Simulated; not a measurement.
# WSO: complex band structure, part 4 of 4

Wanted: the relaxed cell of WSO, its band edges and its decay constants. It is built by putting O for part of the S in the WS2 structure of space group R3m, with the volume rescaled by atomic radii. The parent structure comes from the Materials Project.

r2SCAN DFT, plane waves, PAW files (the session's first sound run).

So far, gap on path (eV): step 3 (band edges, r2SCAN) 1.36; step 7 (PBEsol, cutoff 420 eV) 1.22.

The structure was built from a prototype and need not be the compound's stable phase.

### Step 9. A check of the settings

This step: r2SCAN DFT, plane waves, PAW files; complex bands by layer matching along the plane's normal; changed: output.transmission.e_range = [-1, 1], output.transmission.de = 0.1.

This run repeats an earlier one, its twin (the complex run, plane (110)), with two settings changed (output.transmission.e_range, output.transmission.de; files written aside). It is meant to test what the energy window and step decide. Where the input is shown as a difference, that is against the step before, not the twin.

input.yaml reads:

```yaml
crystal:
  lattice:
    - [6.046150593, 0.0, 0.0]
    - [-1.478690325, 4.963328327, 0.0]
    - [-0.739345162, 2.481664163, 1.495023778]
  atoms:
    - { symbol: W, position: [0.971672698, 0.990557566, 0.0] }
    - { symbol: O, position: [0.77038757, 0.59012919, 0.0] }
    - { symbol: S, position: [0.251839732, 0.750613244, 0.0] }
kpoints:
  mp_grid: { grid: [16, 16, 16] }
scf:
  occupations: { method: fixed }
hamiltonian:
  xc: r2scan
output:
  eigenvalues: true
  transmission:
    leads: [[0, 0]]
    kpoints: [[0.0, 0.0], [0.3255, -0.013]]
    e_range: [-1, 1]
    de: 0.1
```

Command:

```console
> dft run input.yaml --threads 2 --pin off --max-ram 4096MiB --backend cpu --events-out ev --progress --plain --runs-dir out
```

Numbers of over 12 decimals in the logs are rounded to 6 here.

Output:

```text
[...]
Crystal: 3 atoms, lattice volume = 44.864 Å³
Basis set: ecut = 500 eV, 1167 PW (Γ), exchange–correlation on 180×160×96 points (64 copies of the dense FFT grid, shifted against one another)
Bands: 17, of which v1, the nominal top of the filled ones, is band 13 counted from 1 (12 counted from 0)
Symmetry: 6 space group operations
[...]
k-points: 417 of 4096 (time reversal used)
[...]
SCF iter   1: F=—  HF=-11873.128427 eV  |F-HF|=—  |Δ(HF+E_count)|=         —  Δρ=1.04e-2  dr2=2.79e-2  dr2_τ=1.32e-1  ethr=1.77e-3  ⟨swp⟩=5.0  Hψ=35170  notcnv=0  defer=753
[...]
SCF iter   9: F=-11873.222937 eV  HF=-11873.222937 eV  |F-HF|=2.03e-9  |Δ(HF+E_count)|=   1.46e-8  Δρ=3.97e-6  dr2=5.27e-9  dr2_τ=3.57e-10  ethr=3.85e-10  ⟨swp⟩=2.0  Hψ=14178  notcnv=0
SCF 1 converged in 9 iterations: F = -11873.222937 eV  dr2 = 5.27e-9
[...]
transmission: 3 of 6 steps passed
transmission: 6 of 6 steps passed
SCF converged after 9 iterations
Free energy (F): -11873.222937 eV
[...]
Internal energy: -11873.222937 eV  (E = F + TS)
E sigma→0 (E₀):  -11873.222937 eV
Fermi energy:    11.926163 eV
[...]
--- Band table (eV; the first three rows and the last of 417) ---
  k-point 0: bands = [... 9 lower, 8.7616, 9.2330, 9.2330, 11.1978, 14.1156, 14.1156, 14.8272, 14.8272]
  k-point 1: bands = [... 9 lower, 8.3970, 8.9481, 9.1990, 11.0958, 13.9096, 14.0643, 14.6409, 15.0292]
  k-point 2: bands = [... 9 lower, 7.4445, 8.3790, 9.2572, 10.5909, 13.5615, 14.1774, 14.7159, 15.6589]
  k-point 416: bands = [... 9 lower, 7.2769, 9.2548, 9.2548, 11.9262, 14.1221, 14.1221, 14.7813, 14.7813]
--- Transmission ---
  basis      : 317 plane waves across, 3 finite elements along
  points     : 2, as listed
[...]
crystal 0  : W1S1O1, at the sites [0, 0], period 1.4950 Å: whole cells are its period
[...]
channels       : 0.000000e0 a spin
[...]
slowest decay  : 0.2430 /Å at (0.3255, -0.0130)
```

Elapsed: 41 s, on 2 threads of Intel Xeon 6975P-C (Granite Rapids), shared host; peak memory 0.88 GiB.

Numbers from this step:

| Property | Result |
| --- | --- |
| free energy | -11873.2229 eV |
| Fermi energy | 11.93 eV |
| gap on the k-mesh | 1.407 eV |
| level to which the leads are filled | 0.7033 eV from the Fermi level |
| decay constant at the filling level, zone centre | 0.2541 Å⁻¹ |
| decay constant at the filling level, slowest listed point | 0.243 Å⁻¹ |

K parallel (0, 0); values up to 1.5 1/Å, a degenerate pair printed once or twice; energies at which all values exceed this have no row. The Im kz of the slowest decaying states by energy, zero at the highest filled level on the SCF mesh:

```csv
energy (eV),decay 1 (Å⁻¹),decay 2 (Å⁻¹),decay 3 (Å⁻¹),decay 4 (Å⁻¹)
-1.000,0.237,0.324,0.458,0.466
-0.900,0.256,0.310,0.443,0.479
-0.800,0.270,0.276,0.427,0.478
-0.700,0.178,0.280,0.415,0.477
-0.600,0.242,0.288,0.408,0.475
-0.500,0.275,0.294,0.404,0.473
-0.400,0.298,0.298,0.402,0.470
-0.300,0.300,0.316,0.400,0.466
-0.200,0.301,0.329,0.399,0.461
-0.100,0.301,0.340,0.399,0.456
0.000,0.300,0.348,0.398,0.451
0.100,0.297,0.355,0.397,0.444
0.200,0.294,0.360,0.396,0.436
0.300,0.289,0.364,0.395,0.428
0.400,0.283,0.366,0.394,0.418
0.500,0.275,0.366,0.392,0.408
0.600,0.265,0.366,0.390,0.395
0.700,0.254,0.364,0.382,0.388
0.800,0.240,0.361,0.366,0.386
0.900,0.224,0.347,0.356,0.383
1.000,0.204,0.325,0.350,0.379
```

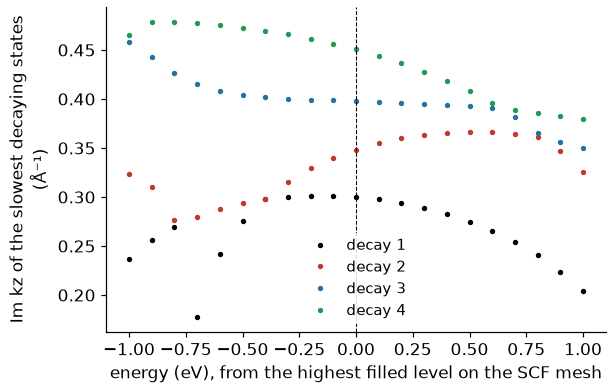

Im kz of the slowest decaying states against energy.

K parallel (0.3255, -0.013); values up to 1.5 1/Å, a degenerate pair printed once or twice; energies at which all values exceed this have no row. The Im kz of the slowest decaying states by energy, zero at the highest filled level on the SCF mesh:

```csv
energy (eV),decay 1 (Å⁻¹),decay 2 (Å⁻¹),decay 3 (Å⁻¹),decay 4 (Å⁻¹)
-1.000,0.222,0.340,0.410,0.469
-0.900,0.242,0.343,0.429,0.471
-0.800,0.256,0.346,0.445,0.472
-0.700,0.267,0.347,0.461,0.472
-0.600,0.275,0.349,0.472,0.475
-0.500,0.281,0.349,0.471,0.488
-0.400,0.285,0.349,0.470,0.500
-0.300,0.288,0.347,0.468,0.512
-0.200,0.289,0.344,0.466,0.522
-0.100,0.0996,0.289,0.339,0.463
0.000,0.176,0.288,0.331,0.460
0.100,0.238,0.286,0.314,0.456
0.200,0.282,0.293,0.451,0.534
0.300,0.277,0.308,0.446,0.534
0.400,0.271,0.320,0.441,0.534
0.500,0.263,0.331,0.434,0.535
0.600,0.254,0.340,0.427,0.524
0.700,0.243,0.349,0.418,0.506
0.800,0.230,0.356,0.409,0.489
0.900,0.214,0.362,0.398,0.472
1.000,0.194,0.366,0.385,0.455
```

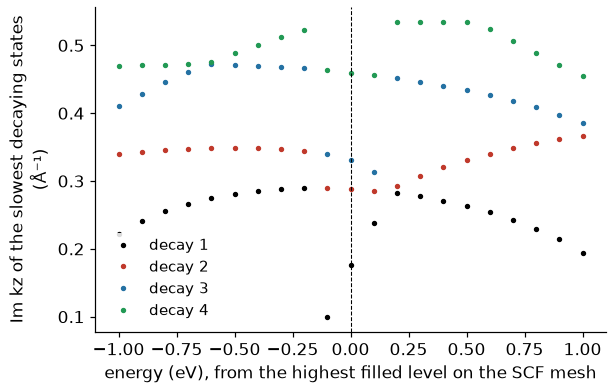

Im kz of the slowest decaying states against energy.

The least decay constant is 0.243 Å⁻¹ against 0.245 Å⁻¹ in the twin: no change within 1 %.

### Step 10. Results

```yaml
band_gap: 1.36 eV
least_decay_constant_at_mid_gap_normal_to_110: 0.245 Å⁻¹
least_decay_constant_at_mid_gap_normal_to_001: 0.466 Å⁻¹
least_decay_constant_on_a_mesh_normal_to_110: 0.242 Å⁻¹
least_decay_constant_pbesol: 0.234 Å⁻¹
```

In words: With r2SCAN, the slowest decay at the wavevectors tried is κ = 0.245 Å⁻¹, normal to (110). Through such a film the transmission near mid-gap falls as exp(−2κd), a factor of ten every 4.7 Å. The decay depends on direction: 1.9 times faster normal to (001). A free electron under a barrier of half the gap would need a mass of 0.34 mₑ to decay at this rate. With PBEsol the gap goes from 1.36 to 1.22 eV and the decay constant, over the first 2 listed wavevectors (which shift with the band edges), from 0.245 to 0.234 Å⁻¹. The compound is made up by substitution; its stability against other phases and against distortions of the cell's symmetry was not tested. r2SCAN still narrows gaps, if less than LDA and GGA do, so real decay constants are likely larger.

[Logs are printed without paths, hosts, clocks, repeated set-up lines and the standing remarks that a program may print on its own settings, such as how far it seeks lower states.]

[Hosts, paths, dates, database ids (printed as entryN), source tags and the programs' standing remarks are cut or masked in the printed files.]

[New means built here by substitution; the compound itself may be known and measured.]
